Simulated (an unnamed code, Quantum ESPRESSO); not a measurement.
**Zr3WO8 in the doped fluorite structure: how far a computed U hangs on its recipe**

Wanted: U for Zr and W in Zr3WO8 in the doped fluorite structure without fitting to experiment, with its cost and its spread between recipes.

Program: Quantum ESPRESSO 7.5. Level of theory: functionals named at each step; plane waves, U on orthogonalised atomic orbitals unless named otherwise, collinear spin, no spin–orbit coupling. Results are calculated unless marked as measured.

## Step 1: The structure

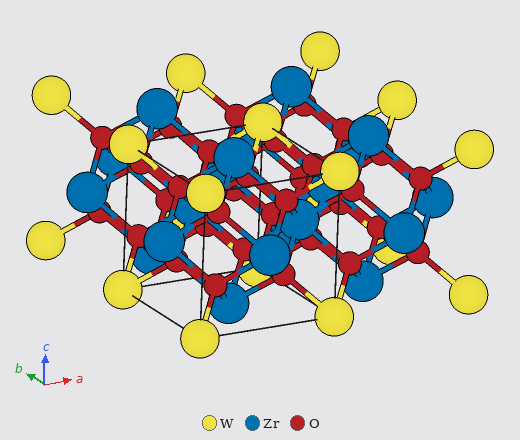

The starting structure, seen slightly off an axis (tungsten yellow, zirconium blue, oxygen red). 2×2×1 cells are drawn. Some periodic images of atoms are drawn too.

Coordinates:

```cif
data_structure
_symmetry_space_group_name_H-M 'P 1'
_symmetry_Int_Tables_number 1
_cell_length_a 5.0298
_cell_length_b 5.0298
_cell_length_c 5.0298
_cell_angle_alpha 90.000
_cell_angle_beta 90.000
_cell_angle_gamma 90.000
_cell_volume 127.25
loop_
_atom_site_label
_atom_site_type_symbol
_atom_site_fract_x
_atom_site_fract_y
_atom_site_fract_z
_atom_site_occupancy
W1 W 0.00000 0.00000 0.00000 1
Zr2 Zr 0.00000 0.50000 0.50000 1
Zr3 Zr 0.50000 0.00000 0.50000 1
Zr4 Zr 0.50000 0.50000 0.00000 1
O5 O 0.24700 0.24700 0.24700 1
O6 O 0.75300 0.75300 0.24700 1
O7 O 0.75300 0.24700 0.75300 1
O8 O 0.24700 0.75300 0.75300 1
O9 O 0.24700 0.24700 0.75300 1
O10 O 0.75300 0.75300 0.75300 1
O11 O 0.24700 0.75300 0.24700 1
O12 O 0.75300 0.24700 0.24700 1
```

This cell was built for the study (doped fluorite prototype, lattice typed by the model), not taken from an experiment.

The cell was relaxed beforehand in the unnamed code under PBEsol, from parallel moments.

## Step 2: The reference order

The response depends on the magnetic state, so a state is chosen first, with a typed U.

One start converged, under PBEsol with U = 2.7 eV on Zr d and U = 1.35 eV on W d, ortho-atomic projectors, Quantum ESPRESSO with GBRV potentials.

pw.in

```
&control
  calculation = 'scf'
  prefix = 'pw'
  outdir = './tmp/'
  pseudo_dir = './pseudo/'
  verbosity = 'low'
/
&system
  ibrav = 0
  nat = 12
  ntyp = 3
  ecutwfc = 45
  ecutrho = 360
  nbnd = 61
  occupations = 'smearing'
  smearing = 'fd'
  degauss = 0.00367493
  nspin = 2
  starting_magnetization(2) = 0.0714
/
&electrons
  conv_thr = 3.0e-08
  electron_maxstep = 120
  mixing_beta = 0.3
  mixing_mode = 'plain'
/
ATOMIC_SPECIES
  Zr 91.2240 Zr.upf
  W 183.8400 W.upf
  O 15.9990 O.upf
CELL_PARAMETERS angstrom
  5.02981782 0.00000000 0.00000000
  0.00000000 5.02981782 0.00000000
  0.00000000 0.00000000 5.02981782
ATOMIC_POSITIONS crystal
  Zr 0.00000000 0.50000000 0.50000000
  Zr 0.50000000 0.00000000 0.50000000
  Zr 0.50000000 0.50000000 0.00000000
  W 0.00000000 0.00000000 0.00000000
  O 0.24699720 0.24699720 0.24699720
  O 0.75300281 0.75300281 0.24699720
  O 0.75300281 0.24699720 0.75300281
  O 0.24699720 0.75300281 0.75300281
  O 0.24699720 0.24699720 0.75300281
  O 0.75300281 0.75300281 0.75300281
  O 0.24699720 0.75300281 0.24699720
  O 0.75300281 0.24699720 0.24699720
K_POINTS automatic
  4 4 4 0 0 0
HUBBARD {ortho-atomic}
U Zr-4d 2.7
U W-5d 1.35
```

Command:

```console
> OMP_NUM_THREADS=1 mpirun -n 16 pw.x -nk 16 -in pw.in > pw.out
```

Log:

```text
Program PWSCF v.7.5 starts
[...]
unit-cell volume          =     858.7235 (a.u.)^3
     number of atoms/cell      =           12
[...]
number of electrons       =        98.00
     number of Kohn-Sham states=           61
     kinetic-energy cutoff     =      45.0000  Ry
     charge density cutoff     =     360.0000  Ry
     scf convergence threshold =      3.0E-08
[...]
Exchange-correlation= SLA  PW   PSX  PSC
[...]
Hubbard projectors: ortho-atomic
     Hubbard parameters of DFT+U (Dudarev formulation) in eV:
[...]
atomic species   magnetization
[...]
48 Sym. Ops., with inversion, found
[...]
number of k points=    10  Fermi-Dirac smearing, width (Ry)=  0.0037
[...]
Number of occupied Hubbard levels =    9.9000
     Atomic wfc used for Hubbard projectors are orthogonalized
[...]
iteration #  1     ecut=    45.00 Ry     beta= 0.30
[...]
Number of occupied Hubbard levels =    7.1516
[...]
total energy              =    -714.46573900 Ry
     estimated scf accuracy    <       4.33309572 Ry
     total magnetization       =     2.00 Bohr mag/cell
     absolute magnetization    =     2.09 Bohr mag/cell
     iteration #  2     ecut=    45.00 Ry     beta= 0.30
[...]
total energy              =    -715.07095630 Ry
     estimated scf accuracy    <       0.22104049 Ry
[...]
------ SPIN DOWN ----------
[...]
k = 0.0000 0.0000-0.5000 (  4356 PWs)   bands (ev):
[...]
k = 0.0000 0.2500 0.2500 (  4356 PWs)   bands (ev):
[...]
k = 0.0000 0.2500-0.5000 (  4380 PWs)   bands (ev):
[...]
k = 0.0000-0.5000-0.5000 (  4388 PWs)   bands (ev):
[...]
k = 0.2500 0.2500 0.2500 (  4377 PWs)   bands (ev):
[...]
k = 0.2500 0.2500-0.5000 (  4404 PWs)   bands (ev):
[...]
k = 0.2500-0.5000-0.5000 (  4380 PWs)   bands (ev):
[...]
19.0624  19.0624  19.1315  19.6139  20.8912
          k =-0.5000-0.5000-0.5000 (  4416 PWs)   bands (ev):
[...]
11.0389  11.0389  11.0389  11.2246  11.2246  11.2246  11.3891  11.3891
    16.9411  16.9411  17.3486  17.3486  17.3486  17.7327  17.7327  17.7327
    19.0216  19.0216  19.0216  19.6075  21.4607
     the Fermi energy is    15.8299 ev
!    total energy              =    -715.15391807 Ry
     estimated scf accuracy    <       0.00000002 Ry
     smearing contrib. (-TS)   =      -0.00000003 Ry
     internal energy E=F+TS    =    -715.15391804 Ry
     The total energy is F=E-TS. E is the sum of the following terms:
     one-electron contribution =    -102.78602099 Ry
     hartree contribution      =     114.36320834 Ry
     xc contribution           =    -152.45461621 Ry
     ewald contribution        =    -574.81747602 Ry
     Hubbard energy            =       0.54098685 Ry
     total magnetization       =     2.00 Bohr mag/cell
     absolute magnetization    =     2.15 Bohr mag/cell
     convergence has been achieved in  11 iterations
=------------------------------------------------------------------------------=
   JOB DONE.
=------------------------------------------------------------------------------=
```

Wall time 44 s (16 MPI ranks of Arm Neoverse N1, shared host); peak memory 2.9 GiB; 12 min of CPU time.

Spin moment in the sphere by atom:

```tsv
atom	spin moment in the sphere (μB)
W1	1.05
Zr2	0.01
Zr3	0.01
Zr4	0.01
O5	0.01
O6	0.01
O7	0.01
O8	0.01
O9	0.01
O10	0.01
O11	0.01
O12	0.01
```

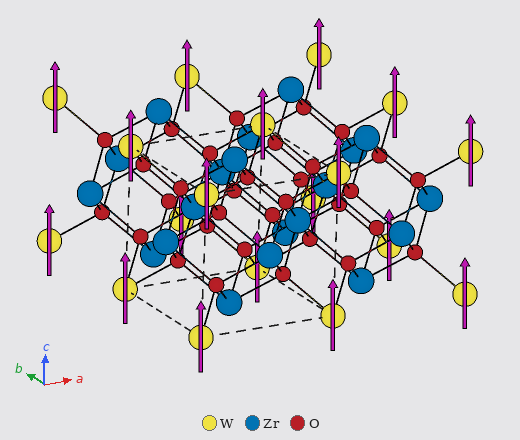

Spin moment in the sphere as arrows, the longest 1.05 μB. Up and down stand for the sign. Arrows give size and sign along the axis of quantisation, drawn up and down the page. 2×2×1 cells are drawn. Some periodic images of atoms are drawn too.

## Step 3: Reference state for the response (PBEsol, q = 0 alone, QE, GBRV)

The response needs a tightly converged ground state with the Hubbard machinery on and a vanishing or chosen U.

The potential files are GBRV's for PBEsol; pw.x takes the functional from them.

Changes to pw.in since step 2:

```diff
@@ -13,3 +13,4 @@
   ecutrho = 360
-  nbnd = 61
+  nbnd = 62
+  force_symmorphic = .true.
   occupations = 'smearing'
@@ -18,6 +19,6 @@
   nspin = 2
-  starting_magnetization(2) = 0.0714
+  starting_magnetization(2) = 0.0857
 /
 &electrons
-  conv_thr = 3.0e-08
+  conv_thr = 3.0e-11
   electron_maxstep = 120
@@ -50,3 +51,3 @@
 HUBBARD {ortho-atomic}
-U Zr-4d 2.7
-U W-5d 1.35
+U Zr-4d 1e-08
+U W-5d 1e-08
```

Log:

```text
[banner, memory and clock lines left out]
Program PWSCF v.7.5 starts
[...]
unit-cell volume          =     858.7235 (a.u.)^3
     number of atoms/cell      =           12
[...]
number of electrons       =        98.00
     number of Kohn-Sham states=           62
     kinetic-energy cutoff     =      45.0000  Ry
     charge density cutoff     =     360.0000  Ry
     scf convergence threshold =      3.0E-11
[...]
Exchange-correlation= SLA  PW   PSX  PSC
[...]
Hubbard projectors: ortho-atomic
     Hubbard parameters of DFT+U (Dudarev formulation) in eV:
[...]
atomic species   magnetization
[...]
48 Sym. Ops., with inversion, found
[...]
number of k points=    10  Fermi-Dirac smearing, width (Ry)=  0.0037
[...]
Number of occupied Hubbard levels =    9.9000
     Atomic wfc used for Hubbard projectors are orthogonalized
[...]
iteration #  1     ecut=    45.00 Ry     beta= 0.30
[...]
Number of occupied Hubbard levels =    7.5098
[...]
total energy              =    -715.00330500 Ry
     estimated scf accuracy    <       4.00709496 Ry
     total magnetization       =     1.68 Bohr mag/cell
     absolute magnetization    =     1.70 Bohr mag/cell
     iteration #  2     ecut=    45.00 Ry     beta= 0.30
[...]
total energy              =    -715.65684104 Ry
     estimated scf accuracy    <       0.16659758 Ry
[...]
k =-0.5000-0.5000-0.5000 (  4416 PWs)   bands (ev):
[...]
------ SPIN DOWN ----------
[...]
k = 0.0000 0.0000-0.5000 (  4356 PWs)   bands (ev):
[...]
k = 0.0000 0.2500 0.2500 (  4356 PWs)   bands (ev):
[...]
k = 0.0000 0.2500-0.5000 (  4380 PWs)   bands (ev):
[...]
k = 0.0000-0.5000-0.5000 (  4388 PWs)   bands (ev):
[...]
k = 0.2500 0.2500 0.2500 (  4377 PWs)   bands (ev):
[...]
k = 0.2500 0.2500-0.5000 (  4404 PWs)   bands (ev):
[...]
k = 0.2500-0.5000-0.5000 (  4380 PWs)   bands (ev):
[...]
18.7198  18.7198  18.7707  19.3069  20.5751  20.5751
          k =-0.5000-0.5000-0.5000 (  4416 PWs)   bands (ev):
[...]
10.8759  10.8759  10.8759  11.0647  11.0647  11.0647  11.2401  11.2401
    16.3454  16.3454  16.5825  16.5825  16.5825  16.9662  16.9662  16.9662
    18.6604  18.6604  18.6604  19.2814  21.1133  21.1133
     the Fermi energy is    15.6791 ev
!    total energy              =    -715.70763623 Ry
     estimated scf accuracy    <          1.5E-12 Ry
     smearing contrib. (-TS)   =      -0.00014012 Ry
     internal energy E=F+TS    =    -715.70749610 Ry
     The total energy is F=E-TS. E is the sum of the following terms:
     one-electron contribution =    -102.63735615 Ry
     hartree contribution      =     114.11989957 Ry
     xc contribution           =    -152.37256350 Ry
     ewald contribution        =    -574.81747602 Ry
     Hubbard energy            =       0.00000000 Ry
     total magnetization       =     2.00 Bohr mag/cell
     absolute magnetization    =     2.13 Bohr mag/cell
     convergence has been achieved in  17 iterations
```

Run time: 64 s. Hardware: 16 MPI ranks; peak memory 2.9 GiB; 17 min of CPU time.

Numbers from this step:

- magnetization: 2 μB
- final state: ferromagnetic
- largest moment: 1.026 μB

## Step 4: PBEsol, q = 0 alone, QE, GBRV

The cheapest recipe shifts the site in the one cell. hp.x does this by perturbation theory on a saved ground state with a vanishing U.

hp.in

```
&inputhp
  prefix = 'pw'
  outdir = './tmp/'
  nq1 = 1, nq2 = 1, nq3 = 1
  conv_thr_chi = 1.0e-06
  iverbosity = 2
/
```

Command:

```console
> OMP_NUM_THREADS=1 mpirun -n 16 hp.x -nk 16 -in hp.in > hp.out
```

Log:

```text
[banner, memory and clock lines left out]
Program HP v.7.5 starts
[...]
Calculation of Hubbard parameters using the HP code based on DFPT
[...]
Exchange-correlation= PBESOL
[...]
unit-cell volume          =      858.7235 (a.u.)^3
     number of atoms/cell      =            12
[...]
Input Hubbard parameters (in eV):
[...]
The grid of q-points ( 1, 1, 1)  (  1 q-points ) :
[...]
Calculation for q #   1 = (   0.0000000   0.0000000   0.0000000 )
[...]
unit-cell volume          =     858.7235 (a.u.)^3
     number of atoms/cell      =           12
[...]
number of electrons       =        98.00
     number of Kohn-Sham states=           62
     kinetic-energy cutoff     =      45.0000  Ry
     charge density cutoff     =     360.0000  Ry
     Exchange-correlation= PBESOL
[...]
Hubbard projectors: ortho-atomic
     Hubbard parameters of DFT+U (Dudarev formulation) in eV:
[...]
atomic species   magnetization
[...]
16 Sym. Ops., with inversion, found
[...]
number of k points=    18  Fermi-Dirac smearing, width (Ry)=  0.0037
[...]
Number of occupied Hubbard levels =   10.5191
     Atomic wfc used for Hubbard projectors are orthogonalized
[...]
G cutoff =  823.8440  (  98985 G-vectors)     FFT grid: ( 60, 60, 60)
     G cutoff =  411.9220  (  35033 G-vectors)  smooth grid: ( 45, 45, 45)
[...]
Atomic wfc used for the projector on the Hubbard manifold are orthogonalized
[...]
atom #  4   q point #   1   iter #   1
[...]
chi:   1   0.0209679019
      chi:   2   0.0209679019
      chi:   3   0.0209679019
      chi:   4  -0.3331376026
[...]
atom #  4   q point #   1   iter #   2
[...]
chi:   1   0.0019041713   residue:    0.0190637306
      chi:   2   0.0019041713   residue:    0.0190637306
      chi:   3   0.0019041713   residue:    0.0190637306
      chi:   4  -0.1310715826   residue:    0.2020660199
[...]
atom #  4   q point #   1   iter #   3
[...]
chi:   1   0.0065850020   residue:    0.0046808308
      chi:   2   0.0065850020   residue:    0.0046808308
[...]
atom #  4   q point #   1   iter #   4
[...]
atom #  4   q point #   1   iter #   5
[...]
atom #  4   q point #   1   iter #   6
[...]
atom #  4   q point #   1   iter #  10
[...]
atom #  4   q point #   1   iter #  11
[...]
atom #  4   q point #   1   iter #  12
[...]
chi:   2   0.0061308292   residue:    0.0000000350
      chi:   3   0.0061308292   residue:    0.0000000350
      chi:   4  -0.1612659256   residue:    0.0000000004
[...]
CONVERGENCE HAS BEEN REACHED
[...]
q #   1 =  0.000000000   0.000000000   0.000000000
     Post-processing calculation of Hubbard parameters ...
[...]
```

Elapsed: 11 min, on 16 MPI ranks; peak memory 4.2 GiB; 2.9 h of CPU time.

The response of each shell:

```tsv
site	electrons	χ₀ (1/eV)	χ (1/eV)	U (eV)
Zr (site 1 of hp.x)	2.149	-0.3125	-0.1645	2.87
Zr (site 2 of hp.x)	2.149	-0.3125	-0.1645	2.87
Zr (site 3 of hp.x)	2.149	-0.3125	-0.1645	2.87
W (site 4 of hp.x)	4.073	-0.3331	-0.1613	3.19
```

For Zr the on-site elements alone give 1/χ₀ − 1/χ = 2.88 eV, and the program reports 2.87 eV from the full matrices.

U on Zr is 2.87 eV. All images of the site are shifted together here, so the value is not converged.

The response is measured on a state that is ferromagnetic, 1.0 μB.

## Step 5: SCF at the computed U (PBEsol+U (2.87/3.19 eV, computed), QE, GBRV)

A last run at the computed value shows what it does to the state.

Changes to pw.in since step 3:

```diff
@@ -14,3 +14,2 @@
   nbnd = 62
-  force_symmorphic = .true.
   occupations = 'smearing'
@@ -22,3 +21,3 @@
 &electrons
-  conv_thr = 3.0e-11
+  conv_thr = 3.0e-08
   electron_maxstep = 120
@@ -51,3 +50,3 @@
 HUBBARD {ortho-atomic}
-U Zr-4d 1e-08
-U W-5d 1e-08
+U Zr-4d 2.87
+U W-5d 3.19
```

Command:

```console
> OMP_NUM_THREADS=1 mpirun -n 16 pw.x -nk 16 -in pw.in > pw.out
```

Log:

```text
[banner, memory and clock lines left out]
Program PWSCF v.7.5 starts
[...]
unit-cell volume          =     858.7235 (a.u.)^3
     number of atoms/cell      =           12
[...]
number of electrons       =        98.00
     number of Kohn-Sham states=           62
     kinetic-energy cutoff     =      45.0000  Ry
     charge density cutoff     =     360.0000  Ry
[...]
The total energy is F=E-TS. E is the sum of the following terms:
     one-electron contribution =    -102.76735812 Ry
     hartree contribution      =     114.36724286 Ry
     xc contribution           =    -152.47197275 Ry
     ewald contribution        =    -574.81747602 Ry
     Hubbard energy            =       0.66511899 Ry
     total magnetization       =     2.00 Bohr mag/cell
     absolute magnetization    =     2.18 Bohr mag/cell
     convergence has been achieved in  12 iterations
[key lines of the parts left out:]
!    total energy              =    -715.02444503 Ry
the Fermi energy is    15.5189 ev
```

Elapsed: 49 s, on 16 MPI ranks; peak memory 2.6 GiB; 13 min of CPU time.

Read from the output:

```
magnetization  : 2 μB
final state    : ferromagnetic
largest moment : 1.082 μB
```

## Step 6: Reference state for the response (PBEsol, q-mesh 2×2×2, with V, QE, GBRV)

The response needs a tightly converged ground state with the Hubbard machinery on and a vanishing or chosen U.

Changes to pw.in since step 5:

```diff
@@ -14,2 +14,3 @@
   nbnd = 62
+  force_symmorphic = .true.
   occupations = 'smearing'
@@ -21,3 +22,3 @@
 &electrons
-  conv_thr = 3.0e-08
+  conv_thr = 3.0e-11
   electron_maxstep = 120
@@ -50,3 +51,13 @@
 HUBBARD {ortho-atomic}
-U Zr-4d 2.87
-U W-5d 3.19
+V Zr-4d Zr-4d 1 1 1e-08
+V Zr-4d Zr-4d 2 2 1e-08
+V Zr-4d Zr-4d 3 3 1e-08
+V W-5d W-5d 4 4 1e-08
+V O-2p O-2p 5 5 1e-08
+V O-2p O-2p 6 6 1e-08
+V O-2p O-2p 7 7 1e-08
+V O-2p O-2p 8 8 1e-08
+V O-2p O-2p 9 9 1e-08
+V O-2p O-2p 10 10 1e-08
+V O-2p O-2p 11 11 1e-08
+V O-2p O-2p 12 12 1e-08
```

Log:

```text
[banner, memory and clock lines left out]
Program PWSCF v.7.5 starts
[...]
unit-cell volume          =     858.7235 (a.u.)^3
     number of atoms/cell      =           12
[...]
number of electrons       =        98.00
     number of Kohn-Sham states=           62
     kinetic-energy cutoff     =      45.0000  Ry
     charge density cutoff     =     360.0000  Ry
     scf convergence threshold =      3.0E-11
[...]
estimated scf accuracy    <          1.4E-12 Ry
[...]
one-electron contribution =    -102.63735643 Ry
     hartree contribution      =     114.11989994 Ry
     xc contribution           =    -152.37256359 Ry
     ewald contribution        =    -574.81747602 Ry
     Hubbard energy            =       0.00000001 Ry
     total magnetization       =     2.00 Bohr mag/cell
     absolute magnetization    =     2.13 Bohr mag/cell
     convergence has been achieved in  17 iterations
[...]
[key lines of the parts left out:]
!    total energy              =    -715.70763622 Ry
```

Wall time 67 s (16 MPI ranks); peak memory 3 GiB; 18 min of CPU time.

Numbers from this step:

| Item | Value |
| --- | --- |
| magnetization | 2 μB |
| final state | ferromagnetic |
| largest moment | 1.026 μB |

(Part 1 of 3 ends here.)

[Logs and program files are shortened in this print: banners, set-up blocks, solver, clock and traceback lines can be left out without a mark of their own.]

[Logs are printed without paths, hosts, clocks, repeated set-up lines and the standing remarks that a program may print on its own settings, such as how far it seeks lower states.]

[Hosts, paths, dates, database ids (printed as entryN), source tags and the programs' standing remarks are cut or masked in the printed files.]

[Where a cell is said to come from a database of computed structures, the database is the Materials Project.]
